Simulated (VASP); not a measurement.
# WS2 on 10 metals

How strongly do Au, Ag, Al, Pd, Pt, Ir, Rh, Ru, Os and Zn bind WS2, and where do they put its Fermi level?

Calculated with VASP 6.6.1; PBE with D3(BJ), no spin polarisation; plane waves and PAW (W_sv, S), in the first sound run; inputs show where later runs differ.

**1. The starting structure**

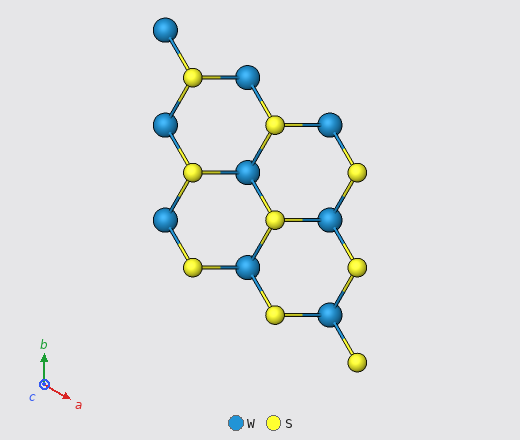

The starting structure, seen from above (tungsten blue, sulfur yellow). 3×3×1 cells are drawn.

The cell holds 3 atoms: 1 W and 2 S. Cell: a = 3.170 Å, b = 3.170 Å, c = 22.000 Å, α = 90.0°, β = 90.0°, γ = 120.0°. Vacuum lies along c.

As a file:

```cif
data_structure
_symmetry_space_group_name_H-M 'P 1'
_symmetry_Int_Tables_number 1
_cell_length_a 3.1700
_cell_length_b 3.1700
_cell_length_c 22.0000
_cell_angle_alpha 90.000
_cell_angle_beta 90.000
_cell_angle_gamma 120.000
_cell_volume 191.46
loop_
_atom_site_label
_atom_site_type_symbol
_atom_site_fract_x
_atom_site_fract_y
_atom_site_fract_z
_atom_site_occupancy
W1 W 0.33333 0.66667 0.50000 1
S2 S 0.66667 0.33333 0.42886 1
S3 S 0.66667 0.33333 0.57114 1
```

**2. Relax the free sheet, PBE**

The sheet sets the in-plane lattice; the metals are strained to it.

Level: PBE with D3(BJ), no spin polarisation; plane waves and PAW (W_sv, S).

INCAR reads:

```
SYSTEM = WS2
PREC = Accurate
ENCUT = 330
EDIFF = 1E-06
NELM = 120
ISMEAR = 0
SIGMA = 0.05
LREAL = Auto
ALGO = Normal
GGA = PE
IVDW = 12
NBANDS = 19
LASPH = .TRUE.
LORBIT = 11
LWAVE = .FALSE.
LCHARG = .FALSE.
KPAR = 16
IBRION = 2
NSW = 40
ISIF = 3
EDIFFG = -0.01
POTIM = 0.4
LATTICE_CONSTRAINTS = .TRUE. .TRUE. .FALSE.
```

POSCAR reads:

```
WS2
1.0
    3.1700000000      0.0000000000      0.0000000000
   -1.5850000000      2.7453005300      0.0000000000
    0.0000000000      0.0000000000     22.0000000000
W S
1 2
Direct
    0.3333333333      0.6666666667      0.5000000000
    0.6666666667      0.3333333333      0.4288636364
    0.6666666667      0.3333333333      0.5711363636
```

KPOINTS reads:

```
Automatic mesh
0
Gamma
12 12 1
0 0 0
```

Potentials, in the order of the species: W_sv and S (PBE family, release 64).

Command:

```
> mpirun -np 16 vasp_std
```

The log of the run:

```text
[banner, memory and clock lines left out]
running   16 mpi-ranks, on    1 nodes
[...]
|                                                                             |
|           W    W    AA    RRRRR   N    N  II  N    N   GGGG   !!!           |
|           W    W   A  A   R    R  NN   N  II  NN   N  G    G  !!!           |
|           W    W  A    A  R    R  N N  N  II  N N  N  G       !!!           |
|           W WW W  AAAAAA  RRRRR   N  N N  II  N  N N  G  GGG   !            |
|           WW  WW  A    A  R   R   N   NN  II  N   NN  G    G                |
|           W    W  A    A  R    R  N    N  II  N    N   GGGG   !!!           |
|                                                                             |
|     For optimal performance we recommend to set                             |
|       NCORE = 2 up to number-of-cores-per-socket                            |
|     NCORE specifies how many cores store one orbital (NPAR=cpu/NCORE).      |
|     This setting can greatly improve the performance of VASP for DFT.       |
[...]
LDA part: xc-table for (Slater+PW92), standard interpolation
 POSCAR, INCAR and KPOINTS ok, starting setup
[...]
entering main loop
       N       E                     dE             d eps       ncg     rms          rms(c)
DAV:   1     0.143735790841E+03    0.14374E+03   -0.11453E+04   882   0.770E+02
DAV:   2    -0.137456462903E+02   -0.15748E+03   -0.15503E+03   972   0.218E+02
DAV:   3    -0.248787663645E+02   -0.11133E+02   -0.11079E+02  1000   0.591E+01
DAV:   4    -0.250404121917E+02   -0.16165E+00   -0.16141E+00   962   0.810E+00
[...]
DAV:  20    -0.236635878967E+02   -0.20883E-05   -0.62864E-08   533   0.116E-03    0.705E-04
DAV:  21    -0.236635889768E+02   -0.10801E-05   -0.38294E-08   569   0.852E-04    0.171E-03
DAV:  22    -0.236635890386E+02   -0.61813E-07   -0.42549E-09   511   0.379E-04
   1 F= -.24589754E+02 E0= -.24589754E+02  d E =-.245898E+02
[... from here on, the cycles between the ionic steps are left out ...]
   2 F= -.24592054E+02 E0= -.24592054E+02  d E =-.229994E-02
   3 F= -.24592352E+02 E0= -.24592352E+02  d E =-.259803E-02
   4 F= -.24592564E+02 E0= -.24592564E+02  d E =-.211281E-03
   5 F= -.24592726E+02 E0= -.24592726E+02  d E =-.374014E-03
[...]
reached required accuracy - stopping structural energy minimisation
```

Wall time 60 s (16 MPI ranks of Intel Xeon Platinum 8259CL at 2.50GHz (Skylake/Cascade Lake), shared host); peak memory 4.4 GiB.

Lines that name or quote the potential files are left out of all logs, and their timing lines are given in words.

OUTCAR, selected parts (step 2):

```text
 Edisp (eV)   -0.93068

 Edisp (eV)   -0.93194

  Total      -0.00078    -0.00078    -0.10945     0.00000    -0.00000    -0.00000
  in kB      -0.00662    -0.00662    -0.92370     0.00000    -0.00000    -0.00000
  external pressure =       -0.31 kB  Pullay stress =        0.00 kB

 POSITION                                       TOTAL-FORCE (eV/Angst)
 -----------------------------------------------------------------------------------
     -0.00000      1.82250     11.00000        -0.000000      0.000000      0.000000
      1.57833      0.91125      9.42256         0.000000      0.000000     -0.000383
      1.57833      0.91125     12.57744         0.000000     -0.000000      0.000383
 -----------------------------------------------------------------------------------
    total drift:                               -0.000000      0.000000     -0.000000

  FREE ENERGIE OF THE ION-ELECTRON SYSTEM (eV)
  ---------------------------------------------------
  free  energy   TOTEN  =       -24.5927264268 eV

  energy  without entropy=      -24.5927264268  energy(sigma->0) =      -24.59272643

 reached required accuracy - stopping structural energy minimisation

[... 3 further parts left out ...]
[key lines of the parts left out:]
E-fermi :  -1.7546
```

Read from the output:

* energy(sigma→0) of the program: -24.5927 eV
* volume: 189.850 Å³
* ionic steps: 5

**3. Levels of the free sheet, PBE**

The free sheet gives its levels against the core potential of W.

Level: PBE with D3(BJ), no spin polarisation; plane waves and PAW (W_sv, S).

System, named by how it was started: 2H-WS2 monolayer. The cell holds 9 atoms: 3 W and 6 S. Its edges and angles: a = 5.467 Å, b = 5.467 Å, c = 22.000 Å, α = 90.0°, β = 90.0°, γ = 120.0°. It derives from WS2 (2H-WS2 monolayer). Vacuum lies along c.

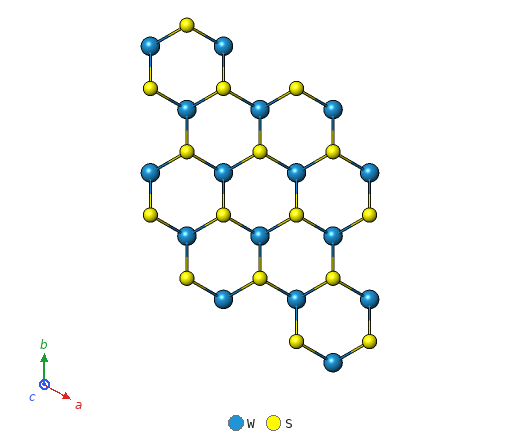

The cell at the end of this step (tungsten blue, sulfur yellow). 2×2×1 cells are drawn. Some periodic images of atoms are drawn too.

INCAR reads:

```
SYSTEM = WS2
PREC = Normal
ENCUT = 330
EDIFF = 1E-06
NELM = 120
ISMEAR = 0
SIGMA = 0.05
LREAL = .FALSE.
ALGO = Fast
GGA = PE
IVDW = 12
NBANDS = 61
LASPH = .TRUE.
LORBIT = 11
LWAVE = .FALSE.
LCHARG = .FALSE.
KPAR = 8
NCORE = 2
IDIPOL = 3
LDIPOL = .TRUE.
DIPOL = 0.5 0.5 0.5
LVHAR = .TRUE.
LVACPOTAV = .TRUE.
NEDOS = 1500
```

POSCAR reads:

```
WS2
1.0
    4.7349934200      2.7337497257      0.0000000000
   -4.7349934200      2.7337497257      0.0000000000
    0.0000000000      0.0000000000     22.0000000000
W S
3 6
Direct
    0.3333333333      0.3333333334      0.5000000000
    0.6666666667      0.0000000000      0.5000000000
    0.0000000000      0.6666666667      0.5000000000
    0.3333333333      0.0000000000      0.4282980689
    0.6666666667      0.6666666666      0.4282980689
    0.0000000000      0.3333333333      0.4282980689
    0.3333333333      0.0000000000      0.5717019311
    0.6666666667      0.6666666666      0.5717019311
    0.0000000000      0.3333333333      0.5717019311
```

KPOINTS reads:

```
Automatic mesh
0
Gamma
9 9 1
0 0 0
```

Command:

```
> mpirun -np 16 vasp_std
```

The log of the run:

```text
[banner, memory and clock lines left out]
running   16 mpi-ranks, on    1 nodes
[...]
LDA part: xc-table for (Slater+PW92), standard interpolation
 POSCAR, INCAR and KPOINTS ok, starting setup
[...]
entering main loop
       N       E                     dE             d eps       ncg     rms          rms(c)
DAV:   1     0.537809612808E+03    0.53781E+03   -0.32825E+04  1736   0.736E+02
DAV:   2    -0.233190975639E+02   -0.56113E+03   -0.53830E+03  1937   0.229E+02
DAV:   3    -0.738406294219E+02   -0.50522E+02   -0.49842E+02  1904   0.669E+01
DAV:   4    -0.750626020211E+02   -0.12220E+01   -0.12170E+01  1872   0.114E+01
[...]
RMM:  20    -0.709770366641E+02   -0.87613E-05   -0.29512E-07  1283   0.197E-03    0.216E-03
RMM:  21    -0.709770377253E+02   -0.10612E-05   -0.86528E-08  1035   0.108E-03    0.135E-03
RMM:  22    -0.709770381217E+02   -0.39639E-06   -0.14354E-08   662   0.647E-04
|                                                                             |
|           W    W    AA    RRRRR   N    N  II  N    N   GGGG   !!!           |
|           W    W   A  A   R    R  NN   N  II  NN   N  G    G  !!!           |
|           W    W  A    A  R    R  N N  N  II  N N  N  G       !!!           |
|           W WW W  AAAAAA  RRRRR   N  N N  II  N  N N  G  GGG   !            |
|           WW  WW  A    A  R   R   N   NN  II  N   NN  G    G                |
|           W    W  A    A  R    R  N    N  II  N    N   GGGG   !!!           |
|                                                                             |
|     Did not find any points to average over, which means that no vacuum     |
|     field-free region was found. Please increase the size of  your cell     |
|     in the dimension of the dipole correction to obtain accurate            |
|     workfunction values.                                                    |
|                                                                             |

   1 F= -.73772854E+02 E0= -.73772854E+02  d E =-.137577E-10
```

It took 35 s on 16 MPI ranks; peak memory 4.1 GiB.

OUTCAR, selected parts (step 3):

```text
  LATTYP: Found a hexagonal cell.
 ALAT       =     5.4674994513
 C/A-ratio  =     4.0237772671

 Subroutine GETGRP returns: Found 12 space group operations
 (whereof 12 operations were pure point group operations)

The static configuration has the point symmetry D_3h.

 Found     12 irreducible k-points:

   k-points           NKPTS =     12   k-points in BZ     NKDIM =     12   number of bands    NBANDS=     61

   dimension x,y,z NGX =    24 NGY =   24 NGZ =   98
   dimension x,y,z NGXF=    48 NGYF=   48 NGZF=  196

   ENCUT  =  330.0 eV  24.25 Ry    4.92 a.u.   8.10  8.10 32.59*2*pi/ulx,y,z

   NELECT =      78.0000    total number of electrons

 dipolmoment           0.000000      0.000000     -0.000000 electrons x Angstroem

 E-fermi :  -1.9338

 k-point     1 :       0.0000    0.0000    0.0000
  band No.  band energies     occupation
    ...
     35      -3.7034      2.00000
     36      -3.7034      2.00000
     37      -2.2998      2.00000
     38      -2.1444      2.00000
     39      -2.1444      2.00000
     40      -0.2076      0.00000
     41      -0.2076      0.00000
     42       0.7976      0.00000
     43       0.7976      0.00000
     44       0.9241      0.00000
    ...

 k-point     2 :       0.1111    0.0000    0.0000
  band No.  band energies     occupation
    ...
     35      -3.8243      2.00000
     36      -3.5863      2.00000
     37      -2.3275      2.00000
     38      -2.3260      2.00000
     39      -2.2949      2.00000
     40       0.0100      0.00000
     41       0.0169      0.00000
     42       0.7253      0.00000
     43       0.7341      0.00000
     44       0.8585      0.00000
    ...

 Edisp (eV)   -2.79582

  Total      -0.02037    -0.02037    -0.34058     0.00000     0.00000     0.00000
  in kB      -0.05730    -0.05730    -0.95807     0.00000     0.00000     0.00000
  external pressure =       -0.36 kB  Pullay stress =        0.00 kB

  energy-cutoff  :      330.00
  volume of cell :      569.55
      direct lattice vectors                 reciprocal lattice vectors
     4.734993420  2.733749726  0.000000000     0.105596768  0.182898967  0.000000000
    -4.734993420  2.733749726  0.000000000    -0.105596768  0.182898967  0.000000000
     0.000000000  0.000000000 22.000000000     0.000000000  0.000000000  0.045454545

 POSITION                                       TOTAL-FORCE (eV/Angst)
 -----------------------------------------------------------------------------------
     -0.00000      1.82250     11.00000        -0.000000     -0.000000     -0.000000
      3.15666      1.82250     11.00000        -0.000000     -0.000000     -0.000000
     -3.15666      1.82250     11.00000        -0.000000      0.000000     -0.000000
      1.57833      0.91125      9.42256         0.000000      0.000000     -0.000629
      0.00000      3.64500      9.42256         0.000000     -0.000000     -0.000629
     -1.57833      0.91125      9.42256         0.000000      0.000000     -0.000629
      1.57833      0.91125     12.57744         0.000000      0.000000      0.000629
      0.00000      3.64500     12.57744         0.000000      0.000000      0.000629
     -1.57833      0.91125     12.57744         0.000000     -0.000000      0.000629
 -----------------------------------------------------------------------------------
    total drift:                                0.000000     -0.000080      0.000003

  FREE ENERGIE OF THE ION-ELECTRON SYSTEM (eV)
  ---------------------------------------------------
  free  energy   TOTEN  =       -73.7728537574 eV

  energy  without entropy=      -73.7728537574  energy(sigma->0) =      -73.77285376

 vacuum level on the upper side and lower side of the slab         3.502         3.502

 total charge
# of ion       s       p       d       tot
------------------------------------------
    1        2.320   6.330   3.378  12.028
    2        2.320   6.330   3.378  12.028
    3        2.320   6.330   3.378  12.028
    4        1.359   2.365   0.000   3.724
    5        1.359   2.365   0.000   3.724
    6        1.359   2.365   0.000   3.724
    7        1.359   2.365   0.000   3.724
    8        1.359   2.365   0.000   3.724
    9        1.359   2.365   0.000   3.724
--------------------------------------------------
tot         15.113  33.183  10.133  58.428

[... 7 further parts left out ...]
```

Numbers from this step:

```
energy(sigma→0) of the program                              : -73.7729 eV
highest filled level below the vacuum, upper and lower side : 5.65, 5.65 eV
```

**4. Relax the metal slab, PBE**

One member in full, Ru: the two lower layers are held.

Level: PBE with D3(BJ); plane waves and PAW (Ru_pv).

System, named by how it was started: Ru slab. The cell holds 16 atoms: 16 Ru. Cell: a = 5.467 Å, b = 5.467 Å, c = 29.211 Å, α = 90.0°, β = 90.0°, γ = 120.0°. It derives from Ru. Vacuum lies along c.

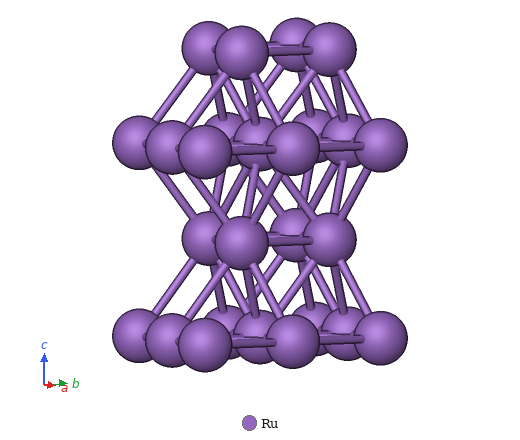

The cell at the end of this step (ruthenium purple). Some periodic images of atoms are drawn too.

INCAR reads:

```
SYSTEM = Ru
PREC = Normal
ENCUT = 330
EDIFF = 1E-05
NELM = 120
ISMEAR = 1
SIGMA = 0.1
LREAL = Auto
ALGO = Fast
GGA = PE
IVDW = 12
NBANDS = 138
LASPH = .TRUE.
LORBIT = 11
LWAVE = .FALSE.
LCHARG = .FALSE.
KPAR = 4
IBRION = 2
NSW = 30
ISIF = 2
EDIFFG = -0.03
POTIM = 0.4
MAXMIX = 40
IDIPOL = 3
LDIPOL = .TRUE.
DIPOL = 0.5 0.5 0.383
```

POSCAR reads:

```
Ru
1.0
    4.7349934200      2.7337497260      0.0000000000
   -4.7349934200      2.7337497260      0.0000000000
    0.0000000000      0.0000000000     29.2112794620
Ru
16
Selective dynamics
Direct
    0.0000000000      0.0000000000      0.2738668130  F F F
    0.0000000000      0.5000000000      0.2738668130  F F F
    0.5000000000      0.0000000000      0.2738668130  F F F
    0.5000000000      0.5000000000      0.2738668130  F F F
    0.1666666670      0.3333333330      0.3464003750  F F F
    0.1666666670      0.8333333330      0.3464003750  F F F
    0.6666666670      0.3333333330      0.3464003750  F F F
    0.6666666670      0.8333333330      0.3464003750  F F F
    0.0000000000      0.0000000000      0.4189339380  T T T
    0.0000000000      0.5000000000      0.4189339380  T T T
    0.5000000000      0.0000000000      0.4189339380  T T T
    0.5000000000      0.5000000000      0.4189339380  T T T
    0.1666666670      0.3333333330      0.4914675000  T T T
    0.1666666670      0.8333333330      0.4914675000  T T T
    0.6666666670      0.3333333330      0.4914675000  T T T
    0.6666666670      0.8333333330      0.4914675000  T T T
```

KPOINTS reads:

```
Automatic mesh
0
Gamma
6 6 1
0 0 0
```

The projector-augmented-wave data sets are Ru_pv (PBE family, release 64).

Command:

```
> mpirun -np 4 vasp_std
```

The log of the run:

```text
[banner, memory and clock lines left out]
running    4 mpi-ranks, on    1 nodes
[...]
LDA part: xc-table for (Slater+PW92), standard interpolation
 POSCAR, INCAR and KPOINTS ok, starting setup
[...]
entering main loop
       N       E                     dE             d eps       ncg     rms          rms(c)
DAV:   1     0.157853115116E+04    0.15785E+04   -0.11859E+05  2604   0.105E+03
DAV:   2    -0.936970310843E+02   -0.16722E+04   -0.15944E+04  2136   0.362E+02
DAV:   3    -0.147976499702E+03   -0.54279E+02   -0.50956E+02  2280   0.597E+01
DAV:   4    -0.149864262226E+03   -0.18878E+01   -0.18577E+01  2472   0.893E+00
[...]
RMM:  24    -0.139079004266E+03   -0.33113E-04   -0.18322E-06   946   0.287E-03    0.253E-03
RMM:  25    -0.139079015221E+03   -0.10955E-04   -0.68399E-07   549   0.208E-03    0.241E-03
RMM:  26    -0.139079018867E+03   -0.36459E-05   -0.29882E-07   458   0.192E-03
   1 F= -.14624882E+03 E0= -.14624813E+03  d E =-.146249E+03
[... from here on, the cycles between the ionic steps are left out ...]
   2 F= -.14630519E+03 E0= -.14630472E+03  d E =-.563669E-01
   3 F= -.14630678E+03 E0= -.14630637E+03  d E =-.579612E-01
   4 F= -.14630677E+03 E0= -.14630636E+03  d E =-.579518E-01
   5 F= -.14631155E+03 E0= -.14631117E+03  d E =-.477754E-02
   6 F= -.14631979E+03 E0= -.14631947E+03  d E =-.130195E-01
   7 F= -.14632125E+03 E0= -.14632089E+03  d E =-.144780E-01
   8 F= -.14631854E+03 E0= -.14631812E+03  d E =-.117653E-01
   9 F= -.14632202E+03 E0= -.14632165E+03  d E =-.152478E-01
  10 F= -.14632202E+03 E0= -.14632166E+03  d E =-.152491E-01
  11 F= -.14632195E+03 E0= -.14632164E+03  d E =0.744795E-04
  12 F= -.14632226E+03 E0= -.14632193E+03  d E =-.234936E-03
[...]
reached required accuracy - stopping structural energy minimisation
```

Wall time 8.3 min (4 MPI ranks); peak memory 1.9 GiB; 33 min of CPU time.

OUTCAR, selected parts (step 4):

```text
 Edisp (eV)   -7.21226

 Edisp (eV)   -7.21134

  Total     -25.46378   -25.46378    -7.33077     0.00000     0.00000     0.00000
  in kB     -53.94793   -53.94793   -15.53107     0.00000     0.00000     0.00000
  external pressure =      -41.14 kB  Pullay stress =        0.00 kB

 POSITION                                       TOTAL-FORCE (eV/Angst)
 -----------------------------------------------------------------------------------
      0.00000      0.00000      8.00000        -0.000000      0.000000      0.542869
     -2.36750      1.36687      8.00000        -0.000000     -0.000000      0.542869
      2.36750      1.36687      8.00000        -0.000000     -0.000000      0.542869
      0.00000      2.73375      8.00000        -0.000000      0.000000      0.542869
     -0.78917      1.36687     10.11880         0.000000      0.000000     -0.545845
     -3.15666      2.73375     10.11880        -0.000000      0.000000     -0.545845
      1.57833      2.73375     10.11880        -0.000000     -0.000000     -0.545845
     -0.78917      4.10062     10.11880         0.000000     -0.000000     -0.545845
      0.00000      0.00000     12.23500         0.000000     -0.000000      0.005804
     -2.36750      1.36687     12.23500        -0.000000      0.000000      0.005804
      2.36750      1.36687     12.23500         0.000000     -0.000000      0.005804
      0.00000      2.73375     12.23500         0.000000      0.000000      0.005804
     -0.78917      1.36687     14.29256         0.000000      0.000000     -0.002829
     -3.15666      2.73375     14.29256         0.000000      0.000000     -0.002829
      1.57833      2.73375     14.29256        -0.000000     -0.000000     -0.002829
     -0.78917      4.10062     14.29256        -0.000000     -0.000000     -0.002829
 -----------------------------------------------------------------------------------
    total drift:                               -0.000024     -0.000001     -0.058004

  FREE ENERGIE OF THE ION-ELECTRON SYSTEM (eV)
  ---------------------------------------------------
  free  energy   TOTEN  =      -146.3222572003 eV

  energy  without entropy=     -146.3212608724  energy(sigma->0) =     -146.32192509

[... 1 part as in an earlier step ...]

[... 3 further parts left out ...]
[key lines of the parts left out:]
E-fermi :   0.1584
```

Numbers from this step:

- energy(sigma→0) of the program: -146.3219 eV
- ionic steps: 12

[end of part 1 of 3]

[Lines on the potential files, build, host, timing and source positions are cut from VASP's logs without a mark.]

[Logs are printed without paths, hosts, clocks, repeated set-up lines and the standing remarks that a program may print on its own settings, such as how far it seeks lower states.]

[Hosts, paths, dates, database ids (printed as entryN), source tags and the programs' standing remarks are cut or masked in the printed files.]

[In band tables of VASP the shares of atoms and orbitals are scaled to a sum of 1 inside the atoms' spheres.]
